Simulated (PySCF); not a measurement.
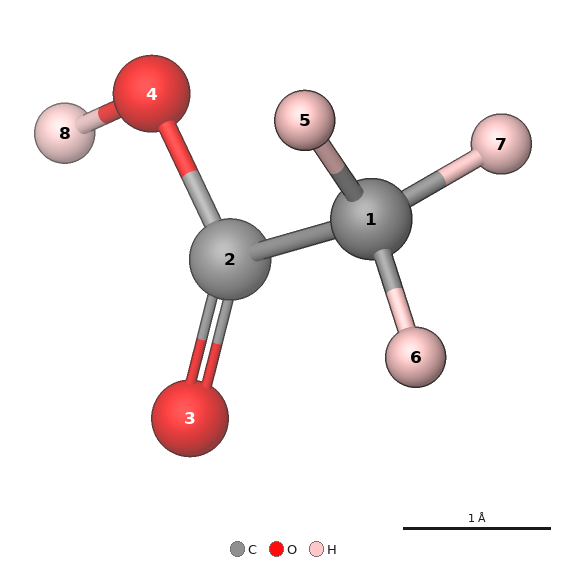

Orthographic view. Depth is shown by fading: the farther an atom, the more it takes the colour of the background. The geometry was computed by an optimisation with PBE0-D3(BJ)/def2-SVP. No frequency run is at hand to confirm it as a minimum.

List the bonded neighbours of every atom.

C1: C2, H5, H6, H7
C2: C1, O3, O4
O3: C2
O4: C2, H8
H5: C1
H6: C1
H7: C1
H8: O4

Timing: the PBE0-D3(BJ)/def2-SVP geometry optimisation behind this (8 atoms in its input) took 16 s on one thread of Arm Neoverse N1, with a peak memory of 0.32 GiB. The host was shared with other jobs.
